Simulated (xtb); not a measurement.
Geometry relaxation, with input and output: CH5AlClN (charge −2) (part 1 of 4)

- system: CH5AlClN, charge −2
- method: GFN2-xTB (xtb 6.7.1)

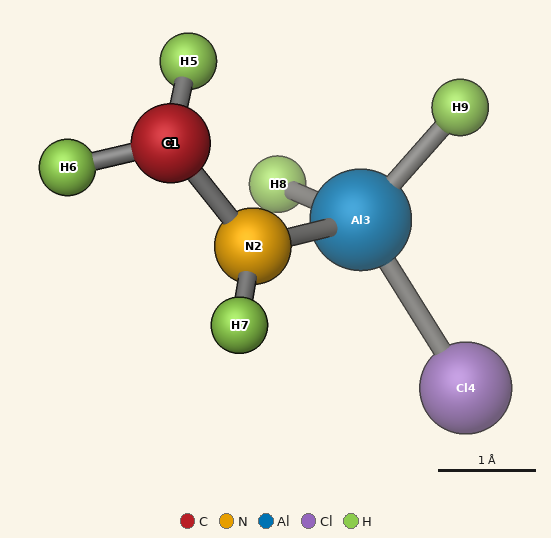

*The starting structure (ball-and-stick view, seen at a tilt; atoms are numbered from 1 in the order of the input). Sticks mark near contacts.*

Bond lengths as drawn: Al–Cl 2.10 Å, Al–H 1.60 Å, Al–N 1.83 Å, C–H 1.09 to 1.10 Å, C–N 1.44 Å and H–N 1.02 Å.

## The input (start.xyz)
```
9

C     -0.73730000     1.12735000     0.50508000
N     -0.66687000    -0.21610000     0.00095000
Al     0.96194000    -0.91749000    -0.45293000
Cl     0.73080000    -2.87642000    -1.17530000
H      0.27824000     1.52420000     0.51830000
H     -1.35427000     1.79223000    -0.12388000
H     -1.59474000    -0.62745000    -0.03358000
H      1.61761000    -0.02733000    -1.60670000
H      1.90370000    -0.96390000     0.83693000
```

## File xcontrol
```
$chrg -2
$spin 0
$end
```

Command:
```bash
xtb start.xyz --ohess -I xcontrol --gfn2 > run.log
```

## The program's output
```
* xtb version 6.7.1
   ID    Z sym.   atoms
    1    6 C      1
    2    7 N      2
    3   13 Al     3
    4   17 Cl     4
    5    1 H      5-9

           -------------------------------------------------
          |                Calculation Setup                |
           -------------------------------------------------

          program call               : xtb start.xyz --ohess -I xcontrol --gfn2
          coordinate file            : start.xyz
          omp threads                :                     1

           -------------------------------------------------
          |                 G F N 2 - x T B                 |
           -------------------------------------------------

      * Hamiltonian:
        H0-scaling (s, p, d)           1.850000    2.230000    2.230000
        zeta-weighting                 0.500000
      * Dispersion:
        s8                             2.700000
        a1                             0.520000
        a2                             5.000000
        s9                             5.000000
      * Repulsion:
        kExp                           1.500000    1.000000
        rExp                           1.000000
      * Coulomb:
        alpha                          2.000000
        third order                    shell-resolved
        anisotropic                    true
        a3                             3.000000
        a5                             4.000000
        cn-shift                       1.200000
        cn-exp                         4.000000
        max-rad                        5.000000

          ...................................................
          :                      SETUP                      :
          :.................................................:
          :  # basis functions                  33          :
          :  # atomic orbitals                  31          :
          :  # shells                           15          :
          :  # electrons                        26          :
          :  max. iterations                   250          :
          :  Hamiltonian                  GFN2-xTB          :
          :  restarted?                      false          :
          :  GBSA solvation                  false          :
          :  PC potential                    false          :
          :  electronic temp.          300.0000000     K    :
          :  accuracy                    1.0000000          :
          :  -> integral cutoff          0.2500000E+02      :
          :  -> integral neglect         0.1000000E-07      :
          :  -> SCF convergence          0.1000000E-05 Eh   :
          :  -> wf. convergence          0.1000000E-03 e    :
          :  Broyden damping             0.4000000          :
          :  net charge                         -2          :
          :  unpaired electrons                  0          :
          ...................................................

 iter      E             dE          RMSdq      gap      omega  full diag
   1    -13.4483806 -0.134484E+02  0.147E+01    1.78       0.0  T
   2    -13.5305953 -0.822147E-01  0.785E+00    1.93       1.0  T
   3    -13.5713197 -0.407244E-01  0.565E+00    1.61       1.0  T
   4    -13.5771302 -0.581052E-02  0.198E+00    2.23       1.0  T
   5    -13.5831843 -0.605407E-02  0.593E-01    2.27       1.0  T
   6    -13.5837065 -0.522213E-03  0.381E-01    2.05       1.0  T
   7    -13.5837840 -0.775185E-04  0.340E-01    2.07       1.0  T
   8    -13.5840476 -0.263584E-03  0.185E-01    2.03       1.0  T
   9    -13.5841359 -0.882850E-04  0.114E-01    2.06       1.0  T
  10    -13.5841733 -0.374379E-04  0.175E-02    2.04       1.9  T
  11    -13.5841737 -0.370152E-06  0.996E-03    2.05       3.3  T
  12    -13.5841736  0.136592E-06  0.912E-03    2.05       3.7  T
  13    -13.5841739 -0.363925E-06  0.923E-04    2.05      36.1  T
  14    -13.5841739 -0.179121E-08  0.778E-04    2.05      42.8  T

   *** convergence criteria satisfied after 14 iterations ***

         #    Occupation            Energy/Eh            Energy/eV
      -------------------------------------------------------------
         1        2.0000           -0.7335689             -19.9614
       ...           ...                  ...                  ...
         7        2.0000           -0.0941347              -2.5615
         8        2.0000           -0.0764038              -2.0791
         9        2.0000           -0.0600346              -1.6336
        10        2.0000           -0.0387862              -1.0554
        11        2.0000           -0.0226233              -0.6156
        12        2.0000            0.0200691               0.5461
        13        2.0000            0.1471070               4.0030 (HOMO)
        14                          0.2223329               6.0500 (LUMO)
        15                          0.2627277               7.1492
        16                          0.2740980               7.4586
        17                          0.3289448               8.9510
        18                          0.3538926               9.6299
       ...                                ...                  ...
        31                          1.4601781              39.7335
      -------------------------------------------------------------
                  HL-Gap            0.0752260 Eh            2.0470 eV
             Fermi-level            0.1847200 Eh            5.0265 eV

 SCC (total)                   0 d,  0 h,  0 min,  0.008 sec
 SCC setup                      ...        0 min,  0.000 sec (  1.093%)
 Dispersion                     ...        0 min,  0.000 sec (  0.475%)
 classical contributions        ...        0 min,  0.000 sec (  0.212%)
 integral evaluation            ...        0 min,  0.001 sec ( 13.256%)
 iterations                     ...        0 min,  0.005 sec ( 58.198%)
 molecular gradient             ...        0 min,  0.002 sec ( 25.294%)
 printout                       ...        0 min,  0.000 sec (  1.340%)

         :::::::::::::::::::::::::::::::::::::::::::::::::::::
         ::                     SUMMARY                     ::
         :::::::::::::::::::::::::::::::::::::::::::::::::::::
         :: total energy             -13.495046513025 Eh    ::
         :: gradient norm              0.112253476293 Eh/a0 ::
         :: HOMO-LUMO gap              2.047002807300 eV    ::
         ::.................................................::
         :: SCC energy               -13.584170422264 Eh    ::
         :: -> isotropic ES            0.471120035787 Eh    ::
         :: -> anisotropic ES         -0.024178014644 Eh    ::
         :: -> anisotropic XC         -0.014315402149 Eh    ::
         :: -> dispersion             -0.009694235362 Eh    ::
         :: repulsion energy           0.089123909238 Eh    ::
         :: add. restraining           0.000000000000 Eh    ::
         :: total charge              -2.000000000000 e     ::
         :::::::::::::::::::::::::::::::::::::::::::::::::::::

      -----------------------------------------------------------
     |                   =====================                   |
     |                        A N C O P T                        |
     |                   =====================                   |
     |               Approximate Normal Coordinate               |
     |                Rational Function Optimizer                |
      -----------------------------------------------------------
      -----------------------------------------------------------
     |                   =====================                   |
     |                        A N C O P T                        |
     |                   =====================                   |
     |               Approximate Normal Coordinate               |
     |                Rational Function Optimizer                |
      -----------------------------------------------------------

          ...................................................
          :                      SETUP                      :
          :.................................................:
          :   optimization level            normal          :
          :   max. optcycles                   200          :
          :   ANC micro-cycles                  20          :
          :   degrees of freedom                21          :
          :.................................................:
          :   RF solver                   davidson          :
          :   write xtbopt.log                true          :
          :   linear?                        false          :
          :   energy convergence         0.5000000E-05 Eh   :
          :   grad. convergence          0.1000000E-02 Eh/α :
          :   maxmium RF displ.          1.0000000          :
          :   Hlow (freq-cutoff)         0.1000000E-01      :
          :   Hmax (freq-cutoff)         5.0000000          :
          :   S6 in model hess.         20.0000000          :
          ...................................................

generating ANC from exact Hessian ...
Using Lindh-Hessian (1995)
 Shifting diagonal of input Hessian by    8.7998443417442763E-003
 Lowest  eigenvalues of input Hessian
    0.000000    0.000000    0.000000    0.000000    0.000000    0.000000
    0.010000    0.012971    0.013539    0.013886    0.015236    0.017205
    0.021987    0.035460    0.044908    0.096996    0.117241    0.127825
 Highest eigenvalues
    0.342299    0.461577    0.747642    1.037414    1.346271    1.376166

........................................................................
.............................. CYCLE    1 ..............................
........................................................................

 iter      E             dE          RMSdq      gap      omega  full diag
   1    -13.5841739 -0.135842E+02  0.447E-04    2.05       0.0  T
   2    -13.5841739 -0.279330E-09  0.349E-04    2.05      95.4  T
   3    -13.5841739 -0.939124E-10  0.231E-04    2.05     144.3  T
     SCC iter.                  ...        0 min,  0.002 sec
     gradient                   ...        0 min,  0.004 sec
 * total energy  :   -13.4950465 Eh     change       -0.1735375E-08 Eh
   gradient norm :     0.1122524 Eh/α   predicted     0.0000000E+00 (-100.00%)
   displ. norm   :     0.4515625 α      lambda       -0.2698865E-01
   maximum displ.:     0.2155735 α      in ANC's #6, #5, #7, ...

........................................................................
.............................. CYCLE    2 ..............................
........................................................................

 iter      E             dE          RMSdq      gap      omega  full diag
   1    -13.5861306 -0.135861E+02  0.227E+00    2.92       0.0  T
   2    -13.5869810 -0.850398E-03  0.190E+00    3.05       1.0  T
   3    -13.5869913 -0.103197E-04  0.696E-01    3.18       1.0  T
   4    -13.5871531 -0.161734E-03  0.361E-01    3.16       1.0  T
   5    -13.5872236 -0.705693E-04  0.852E-02    3.17       1.0  T
   6    -13.5872259 -0.231080E-05  0.272E-02    3.16       1.2  T
   7    -13.5872269 -0.963338E-06  0.190E-02    3.17       1.8  T
   8    -13.5872276 -0.661068E-06  0.138E-02    3.17       2.4  T
   9    -13.5872280 -0.458047E-06  0.325E-03    3.17      10.3  T
  10    -13.5872280 -0.860472E-08  0.119E-03    3.17      28.0  T
  11    -13.5872280 -0.966242E-09  0.603E-04    3.17      55.3  T
  12    -13.5872280 -0.298272E-09  0.356E-04    3.17      93.7  T
     SCC iter.                  ...        0 min,  0.005 sec
     gradient                   ...        0 min,  0.002 sec
 * total energy  :   -13.5123011 Eh     change       -0.1725455E-01 Eh
   gradient norm :     0.0432276 Eh/α   predicted    -0.1624594E-01 (  -5.85%)
   displ. norm   :     0.2283429 α      lambda       -0.4378272E-02
   maximum displ.:     0.1285562 α      in ANC's #5, #3, #18, ...

........................................................................
.............................. CYCLE    3 ..............................
........................................................................

 iter      E             dE          RMSdq      gap      omega  full diag
   1    -13.5830792 -0.135831E+02  0.706E-01    3.47       0.0  T
   2    -13.5832135 -0.134372E-03  0.487E-01    3.55       1.0  T
   3    -13.5832236 -0.100603E-04  0.143E-01    3.55       1.0  T
   4    -13.5832336 -0.100325E-04  0.825E-02    3.55       1.0  T
   5    -13.5832353 -0.161339E-05  0.294E-02    3.56       1.1  T
   6    -13.5832362 -0.936784E-06  0.147E-02    3.56       2.3  T
   7    -13.5832364 -0.258699E-06  0.972E-03    3.56       3.4  T
   8    -13.5832366 -0.169138E-06  0.623E-03    3.56       5.3  T
   9    -13.5832367 -0.828331E-07  0.104E-03    3.56      32.1  T
  10    -13.5832367 -0.504055E-09  0.499E-04    3.56      66.8  T
  11    -13.5832367 -0.146329E-09  0.222E-04    3.56     149.9  T
     SCC iter.                  ...        0 min,  0.004 sec
     gradient                   ...        0 min,  0.002 sec
 * total energy  :   -13.5147246 Eh     change       -0.2423508E-02 Eh
   gradient norm :     0.0103800 Eh/α   predicted    -0.2303281E-02 (  -4.96%)
   displ. norm   :     0.1448426 α      lambda       -0.5774728E-03
   maximum displ.:     0.0727634 α      in ANC's #5, #7, #8, ...

........................................................................
.............................. CYCLE    4 ..............................
........................................................................

 iter      E             dE          RMSdq      gap      omega  full diag
   1    -13.5823702 -0.135824E+02  0.327E-01    3.57       0.0  T
   2    -13.5823857 -0.155131E-04  0.230E-01    3.57       1.0  T
   3    -13.5823853  0.401688E-06  0.695E-02    3.56       1.0  T
   4    -13.5823867 -0.141375E-05  0.363E-02    3.56       1.0  T
   5    -13.5823874 -0.708851E-06  0.111E-02    3.56       3.0  T
   6    -13.5823875 -0.137257E-07  0.654E-03    3.56       5.1  T
   7    -13.5823875 -0.313952E-07  0.299E-03    3.56      11.2  T
   8    -13.5823875 -0.100533E-07  0.165E-03    3.56      20.2  T
   9    -13.5823875 -0.536374E-08  0.495E-04    3.56      67.3  T
  10    -13.5823875 -0.252909E-09  0.276E-04    3.56     120.7  T
     SCC iter.                  ...        0 min,  0.003 sec
     gradient                   ...        0 min,  0.002 sec
 * total energy  :   -13.5150570 Eh     change       -0.3324495E-03 Eh
   gradient norm :     0.0065380 Eh/α   predicted    -0.2947957E-03 ( -11.33%)
   displ. norm   :     0.1124994 α      lambda       -0.2478981E-03
   maximum displ.:     0.0593635 α      in ANC's #8, #3, #5, ...

........................................................................
.............................. CYCLE    5 ..............................
........................................................................

 iter      E             dE          RMSdq      gap      omega  full diag
   1    -13.5820534 -0.135821E+02  0.222E-01    3.57       0.0  T
   2    -13.5820606 -0.727115E-05  0.166E-01    3.56       1.0  T
   3    -13.5820591  0.156124E-05  0.509E-02    3.57       1.0  T
   4    -13.5820616 -0.252777E-05  0.297E-02    3.56       1.1  T
   5    -13.5820620 -0.428484E-06  0.857E-03    3.56       3.9  T
   6    -13.5820621 -0.274384E-07  0.384E-03    3.56       8.7  T
   7    -13.5820621 -0.117370E-07  0.227E-03    3.56      14.7  T
   8    -13.5820621 -0.922985E-08  0.107E-03    3.56      31.1  T
   9    -13.5820621 -0.218198E-08  0.436E-04    3.56      76.5  T
  10    -13.5820621 -0.152877E-09  0.154E-04    3.56     216.1  T
     SCC iter.                  ...        0 min,  0.003 sec
     gradient                   ...        0 min,  0.002 sec
 * total energy  :   -13.5152362 Eh     change       -0.1792264E-03 Eh
   gradient norm :     0.0066025 Eh/α   predicted    -0.1255199E-03 ( -29.97%)
   displ. norm   :     0.1775500 α      lambda       -0.2966833E-03
   maximum displ.:     0.1132329 α      in ANC's #5, #8, #7, ...
```

The xtb run behind this (9 atoms in its input) took 0.45 s (wall time) on one thread of Intel Xeon Platinum 8259CL (Skylake/Cascade Lake). The host was shared with other jobs, which can slow a run.
